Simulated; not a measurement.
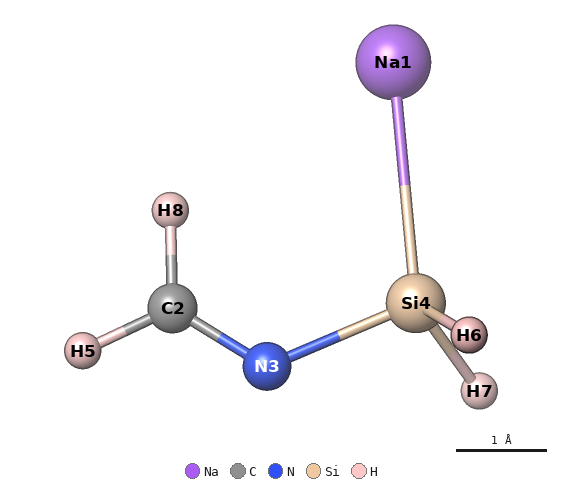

Orthographic view. Distant atoms are faded towards the background colour. The geometry was computed by an optimisation with PBE-D4/def2-SVP. No frequency run is at hand to confirm it as a minimum.

Write a Z-matrix (Å, degrees) in the order of the atom numbers, with these reference atoms: 2 to 1; 3 to 2, 1; 4 to 3, 2, 1; 5 to 2, 3, 4; 6 to 4, 3, 2; 7 to 4, 6, 3; 8 to 2, 5, 3.

```
Na 
C    1   3.762
N    2   1.265   1    81.8
Si   3   1.817   2   123.8   1     0.1
H    2   1.116   3   121.6   4   180.0
H    4   1.522   3   102.3   2   127.4
H    4   1.522   6   101.5   3  -105.5
H    2   1.139   5   114.2   3   180.0
```

The calculation behind this (8 atoms in its input) took 32 s of wall time on 2 threads of Intel Xeon 6975P-C. The host was shared, so the time is rough. The program was a development build.
